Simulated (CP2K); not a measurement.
**PM3 run of CH5BO2 (SMILES BC(O)O)**

What is the vertical singlet–triplet gap of CH5BO2 at PM3? Input form: an ASE script.

The results are computed with CP2K 2026.2.

1 further run of the same task is left out (it didn't finish).

### 1 The molecule

CH5BO2 has 9 atoms, charge 0, and is taken as a singlet. As SMILES, `BC(O)O`. Geometry: relaxed at GFN2-xTB. This is one conformer, not always the lowest.

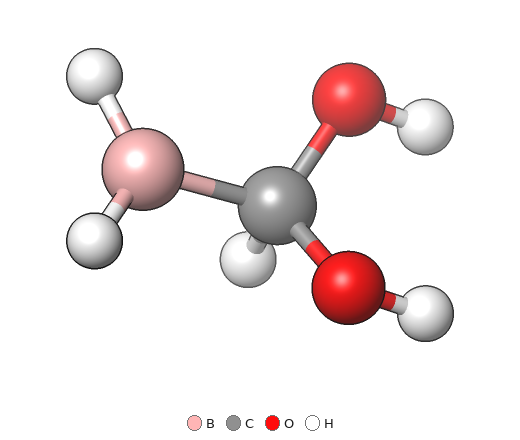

The structure, seen from a chosen angle (boron pink, carbon grey, oxygen red, hydrogen white).

### 2 Energy and forces at PM3

File cp2k_ase.py:

```python
import numpy as np
from ase import Atoms
from ase.calculators.cp2k import CP2K

atoms = Atoms(['B', 'C', 'O', 'O', 'H', 'H', 'H', 'H', 'H'],
              positions=[(0.643960, 0.991120, -0.797230),
                         (-0.158400, -0.090170, 0.042020),
                         (0.275470, -1.410060, -0.180330),
                         (-0.234910, 0.207390, 1.415540),
                         (1.104740, 0.667010, -1.814600),
                         (0.670710, 2.084910, -0.404720),
                         (-1.188650, 0.016790, -0.394960),
                         (-0.308640, -2.036430, 0.268040),
                         (-0.804290, -0.430560, 1.866240)])
atoms.set_cell([18.3, 20.1, 19.7])
atoms.center()
cp2k_input = """
&FORCE_EVAL
 METHOD Quickstep
 &DFT
  CHARGE 0
  MULTIPLICITY 1
  # Quickstep
  &QS
   METHOD PM3
   EPS_DEFAULT 1.0E-10
   &SE
    &COULOMB
     CUTOFF [angstrom] 50
     RC_RANGE [angstrom] 0
    &END COULOMB
    &EXCHANGE
     CUTOFF [angstrom] 50
     RC_RANGE [angstrom] 0
    &END EXCHANGE
   &END SE
  &END QS
  &POISSON
   PERIODIC NONE
   POISSON_SOLVER ANALYTIC
  &END POISSON
  # SCF settings
  &SCF
   SCF_GUESS ATOMIC
   EPS_SCF 1.0E-07
   MAX_SCF 30
   &OT ON
    MINIMIZER DIIS
    PRECONDITIONER FULL_ALL
   &END OT
   &OUTER_SCF
    EPS_SCF 1.0E-07
    MAX_SCF 8
   &END OUTER_SCF
  &END SCF
  &PRINT
   &MOMENTS
    PERIODIC F
    REFERENCE COM
    MAX_MOMENT 1
   &END MOMENTS
   &MO_CUBES
    NLUMO 5
    NHOMO -1
    WRITE_CUBE F
   &END MO_CUBES
   &HIRSHFELD OFF
   &END HIRSHFELD
  &END PRINT
 &END DFT
 # atoms, cell and kinds
 &SUBSYS
 &END SUBSYS
&END FORCE_EVAL
"""
calculator = CP2K(command="cp2k.psmp -s", label="run", inp=cp2k_input, basis_set=None, basis_set_file=None, potential_file=None, pseudo_potential=None, xc=None, cutoff=None, max_scf=None, charge=None, uks=False,
            force_eval_method=None, print_level="LOW", poisson_solver=None, stress_tensor=False)
atoms.calc = calculator
e = atoms.get_potential_energy()
f = atoms.get_forces()
print(f"energy = {e:.6f} eV")
print("forces (eV/angstrom):")
for s, v in zip(atoms.get_chemical_symbols(), f):
    print(f"{s:2s} {v[0]:10.5f} {v[1]:10.5f} {v[2]:10.5f}")
```

The run is started by

```
OMP_NUM_THREADS=1 python cp2k_ase.py
```

Standard output:

```text
energy = -840.574822 eV
forces (eV/angstrom):
B    -0.26952   -0.87223    0.77823
C    -1.28416   -0.52832    0.13017
O    -0.08327    0.08962    0.58537
O     0.13836   -0.59116   -0.08680
H     0.33765    0.00118   -0.55240
H     0.14487    0.64075    0.07472
H     0.11309    0.02377    0.01457
H     0.42673    0.71807   -0.37300
H     0.47625    0.51832   -0.57086
```

run.out:

```text
CP2K| version string:                                       CP2K version 2026.2
 CP2K| Input file name                                                   run.inp

 GLOBAL| Basis set file name                                           BASIS_SET
 GLOBAL| Potential file name                                           POTENTIAL
 GLOBAL| Coordinate file name                                      __STD_INPUT__
 GLOBAL| Method name                                                        CP2K
 GLOBAL| Project name                                                        run
 GLOBAL| Run type                                                   ENERGY_FORCE
 GLOBAL| FFT library                                                       FFTW3
 GLOBAL| Diagonalization library                                       ScaLAPACK
 GLOBAL| Global print level                                                  LOW
 GLOBAL| Total number of message passing processes                             1
 GLOBAL| Number of threads for this process                                    1
 GLOBAL| CPU model name                                                  UNKNOWN

 GENERATE|  Preliminary Number of Bonds generated:                             0
 GENERATE|  Achieved consistency in connectivity generation.

 *** WARNING in qs_kind_types.F:2264 :: Information provided in the input ***
 *** file regarding BASIS for KIND <B> will be ignored!                   ***

 *** WARNING in qs_kind_types.F:2264 :: Information provided in the input ***
 *** file regarding BASIS for KIND <C> will be ignored!                   ***

 *** WARNING in qs_kind_types.F:2264 :: Information provided in the input ***
 *** file regarding BASIS for KIND <O> will be ignored!                   ***

 *** WARNING in qs_kind_types.F:2264 :: Information provided in the input ***
 *** file regarding BASIS for KIND <H> will be ignored!                   ***

[... 66 lines left out ...]
  Step     Update method      Time    Convergence         Total energy    Change
[... 14 lines left out ...]
  Total energy [eV]:                                         -840.57480273430804
[... 2 lines left out ...]
  Heat of formation [kcal/mol]:                               -79.02408087589748
[... 1 line left out ...]
  outer SCF iter =    1 RMS gradient =   0.80E-04 energy =        -30.8905569509
[... 12 lines left out ...]
  Step     Update method      Time    Convergence         Total energy    Change
[... 7 lines left out ...]
  *** SCF run converged in     8 steps ***
[... 6 lines left out ...]
  Total energy [eV]:                                         -840.57482171275444
[... 2 lines left out ...]
  Heat of formation [kcal/mol]:                               -79.02451852930325
[... 1 line left out ...]
  outer SCF iter =    2 RMS gradient =   0.71E-07 energy =        -30.8905576484
  outer SCF loop converged in   2 iterations or   38 steps

 SE_DIPOLE| Dipole type                                             non-periodic
 SE_DIPOLE| Moment [a.u.]           0.72839143       0.23036642       0.00744325
 SE_DIPOLE| Moment [Debye]          1.85138616       0.58553299       0.01891886
 SE_DIPOLE| Derivative [a.u.]       0.00000000       0.00000000       0.00000000

 *** WARNING in qs_scf_post_se.F:140 :: Printing of MO cube files not ***
 *** implemented for Semi-Empirical method.                           ***

 ENERGY| Total FORCE_EVAL ( QS ) energy [hartree]            -30.890557648365935

 -------------------------------------------------------------------------------
 -                                                                             -
 -                                T I M I N G                                  -
 -                                                                             -
 -------------------------------------------------------------------------------
 SUBROUTINE                       CALLS  ASD         SELF TIME        TOTAL TIME
                                MAXIMUM       AVERAGE  MAXIMUM  AVERAGE  MAXIMUM
 CP2K                                 1  1.0    0.021    0.021    0.245    0.245
 qs_forces                            1  2.0    0.000    0.000    0.215    0.215
 qs_energies                          1  3.0    0.000    0.000    0.214    0.214
 scf_env_do_scf                       1  4.0    0.000    0.000    0.212    0.212
 scf_env_do_scf_inner_loop           38  5.0    0.001    0.001    0.205    0.205
 qs_scf_new_mos                      38  6.0    0.000    0.000    0.187    0.187
 qs_scf_loop_do_ot                   38  7.0    0.000    0.000    0.187    0.187
 ot_scf_mini                         38  8.0    0.000    0.000    0.178    0.178
 dbcsr_multiply_generic             813 11.2    0.010    0.010    0.164    0.164
 ot_mini                             38  9.0    0.000    0.000    0.124    0.124
 qs_ot_get_derivative                38 10.0    0.000    0.000    0.096    0.096
 make_m2s                          1626 12.2    0.005    0.005    0.071    0.071
 qs_ot_get_derivative_diag           29 11.0    0.000    0.000    0.060    0.060
 multiply_cannon                    813 12.2    0.026    0.026    0.043    0.043
 qs_ot_get_p                         40  8.9    0.000    0.000    0.039    0.039
 -------------------------------------------------------------------------------

 -------------------------------------------------------------------------------
```

Wall time 0.8 s (1 thread of Arm Neoverse V2, shared host).

### 3 The triplet at the same level

File cp2k_ase.py:

```python
import numpy as np
from ase import Atoms
from ase.calculators.cp2k import CP2K

atoms = Atoms(['B', 'C', 'O', 'O', 'H', 'H', 'H', 'H', 'H'],
              positions=[(0.643960, 0.991120, -0.797230),
                         (-0.158400, -0.090170, 0.042020),
                         (0.275470, -1.410060, -0.180330),
                         (-0.234910, 0.207390, 1.415540),
                         (1.104740, 0.667010, -1.814600),
                         (0.670710, 2.084910, -0.404720),
                         (-1.188650, 0.016790, -0.394960),
                         (-0.308640, -2.036430, 0.268040),
                         (-0.804290, -0.430560, 1.866240)])
atoms.set_cell([18.3, 20.1, 19.7])
atoms.center()
inp = """
&FORCE_EVAL
 METHOD QUICKSTEP
 &DFT
  MULTIPLICITY 3
  SPIN_POLARIZED T
  &QS
   METHOD PM3
   EPS_DEFAULT 1.0E-10
   &SE
    &COULOMB
     CUTOFF [angstrom] 50
     RC_RANGE [angstrom] 0
    &END COULOMB
    &EXCHANGE
     CUTOFF [angstrom] 50
     RC_RANGE [angstrom] 0
    &END EXCHANGE
   &END SE
  &END QS
  &POISSON
   PERIODIC NONE
   POISSON_SOLVER ANALYTIC
  &END POISSON
  &SCF
   SCF_GUESS ATOMIC
   EPS_SCF 1.0E-07
   MAX_SCF 150
   &DIAGONALIZATION
    ALGORITHM STANDARD
   &END DIAGONALIZATION
   &MIXING
    METHOD DIRECT_P_MIXING
    ALPHA 0.4
   &END MIXING
  &END SCF
  &PRINT
   &MOMENTS
    PERIODIC F
    REFERENCE COM
    MAX_MOMENT 1
   &END MOMENTS
   &MO ON
    ENERGIES T
    OCCUPATION_NUMBERS T
    NDIGITS 6
    &EACH
     QS_SCF 0
    &END EACH
    ADD_LAST NUMERIC
   &END MO
   &HIRSHFELD OFF
   &END HIRSHFELD
  &END PRINT
 &END DFT
 &SUBSYS
 &END SUBSYS
&END FORCE_EVAL
"""
calc = CP2K(command="cp2k.psmp -s", label="mol", inp=inp, basis_set=None, basis_set_file=None, potential_file=None, pseudo_potential=None, xc=None, cutoff=None, max_scf=None, charge=None, uks=False,
            force_eval_method=None, print_level="LOW", poisson_solver=None, stress_tensor=False)
atoms.calc = calc
print("E / eV:", round(atoms.get_potential_energy(), 6))
forces = atoms.get_forces()
print(np.array2string(forces, precision=5, suppress_small=True))
print("largest force / (eV/A): %.4f" % np.linalg.norm(forces, axis=1).max())
```

The run is started by

```
OMP_NUM_THREADS=1 python cp2k_ase.py
```

Standard output:

```text
E / eV: -835.883534
[[-0.07686  0.85918 -0.92501]
 [-0.07268 -3.68468  3.76013]
 [-1.36725  1.6847   0.52286]
 [-0.57263 -0.86534 -2.03505]
 [ 0.42292 -0.15403 -0.45182]
 [ 0.2045   0.56258  0.26103]
 [-0.04729  0.84225 -0.85909]
 [ 0.73145  0.4437  -0.07493]
 [ 0.77784  0.31164 -0.19813]]
largest force / (eV/A): 5.2651
```

mol.out:

```text
CP2K| version string:                                       CP2K version 2026.2
 CP2K| Input file name                                                   mol.inp

 GLOBAL| Basis set file name                                           BASIS_SET
 GLOBAL| Potential file name                                           POTENTIAL
 GLOBAL| Coordinate file name                                      __STD_INPUT__
 GLOBAL| Method name                                                        CP2K
 GLOBAL| Project name                                                        mol
 GLOBAL| Run type                                                   ENERGY_FORCE
 GLOBAL| FFT library                                                       FFTW3
 GLOBAL| Diagonalization library                                       ScaLAPACK
 GLOBAL| Global print level                                                  LOW
 GLOBAL| Total number of message passing processes                             1
 GLOBAL| Number of threads for this process                                    1
 GLOBAL| CPU model name                                                  UNKNOWN

 GENERATE|  Preliminary Number of Bonds generated:                             0
 GENERATE|  Achieved consistency in connectivity generation.

 *** WARNING in qs_kind_types.F:2264 :: Information provided in the input ***
 *** file regarding BASIS for KIND <B> will be ignored!                   ***

 *** WARNING in qs_kind_types.F:2264 :: Information provided in the input ***
 *** file regarding BASIS for KIND <C> will be ignored!                   ***

 *** WARNING in qs_kind_types.F:2264 :: Information provided in the input ***
 *** file regarding BASIS for KIND <O> will be ignored!                   ***

 *** WARNING in qs_kind_types.F:2264 :: Information provided in the input ***
 *** file regarding BASIS for KIND <H> will be ignored!                   ***

[... 60 lines left out ...]
  Step     Update method      Time    Convergence         Total energy    Change
[... 52 lines left out ...]
  *** SCF run converged in    50 steps ***
[... 6 lines left out ...]
  Total energy [eV]:                                         -835.88353361077327
[... 2 lines left out ...]
  Heat of formation [kcal/mol]:                                29.15916371102506
[... 23 lines left out ...]
 SE_DIPOLE| Dipole type                                             non-periodic
 SE_DIPOLE| Moment [a.u.]           1.63831308       1.50106282      -0.99894490
 SE_DIPOLE| Moment [Debye]          4.16417609       3.81532077      -2.53906443
 SE_DIPOLE| Derivative [a.u.]       0.00000000       0.00000000       0.00000000

 ENERGY| Total FORCE_EVAL ( QS ) energy [hartree]            -30.718155975348431

 -------------------------------------------------------------------------------
 -                                                                             -
 -                                T I M I N G                                  -
 -                                                                             -
 -------------------------------------------------------------------------------
 SUBROUTINE                       CALLS  ASD         SELF TIME        TOTAL TIME
                                MAXIMUM       AVERAGE  MAXIMUM  AVERAGE  MAXIMUM
 CP2K                                 1  1.0    0.025    0.025    0.110    0.110
 qs_forces                            1  2.0    0.000    0.000    0.076    0.076
 qs_energies                          1  3.0    0.000    0.000    0.074    0.074
 scf_env_do_scf                       1  4.0    0.000    0.000    0.073    0.073
 scf_env_do_scf_inner_loop           50  5.0    0.001    0.001    0.073    0.073
 qs_scf_new_mos                      50  6.0    0.000    0.000    0.051    0.051
 calculate_dm_sparse                100  7.0    0.000    0.000    0.028    0.028
 cp_dbcsr_plus_fm_fm_t              100  8.0    0.000    0.000    0.028    0.028
 dbcsr_multiply_generic             100  9.0    0.002    0.002    0.023    0.023
 qs_ks_update_qs_env                 50  6.0    0.000    0.000    0.018    0.018
 rebuild_ks_matrix                   51  6.9    0.000    0.000    0.018    0.018
 build_se_fock_matrix                51  7.9    0.000    0.000    0.018    0.018
 build_fock_matrix_coulomb           51  8.9    0.003    0.003    0.015    0.015
 make_m2s                           200 10.0    0.001    0.001    0.009    0.009
 copy_dbcsr_to_fm                   100  7.0    0.000    0.000    0.008    0.008
 -------------------------------------------------------------------------------

 -------------------------------------------------------------------------------
```

Wall time 0.66 s (1 thread of Arm Neoverse V2, shared host).

### 4 Summary of results

Level: PM3.

| quantity | value |
| --- | --- |
| singlet: total energy | -30.89056 Eh |
| singlet: dipole moment | 1.94 D |
| singlet: heat of formation | -79.0 kcal/mol |
| triplet: total energy | -30.71816 Eh |
| triplet: dipole moment | 6.19 D |
| triplet: HOMO energy (highest over α and β) | -6.17 eV |
| triplet: heat of formation | 29.2 kcal/mol |
| vertical energy of the triplet above the singlet | 4.691 eV |

**Reading.** At this shape the triplet lies 4.69 eV (453 kJ/mol) above the singlet.
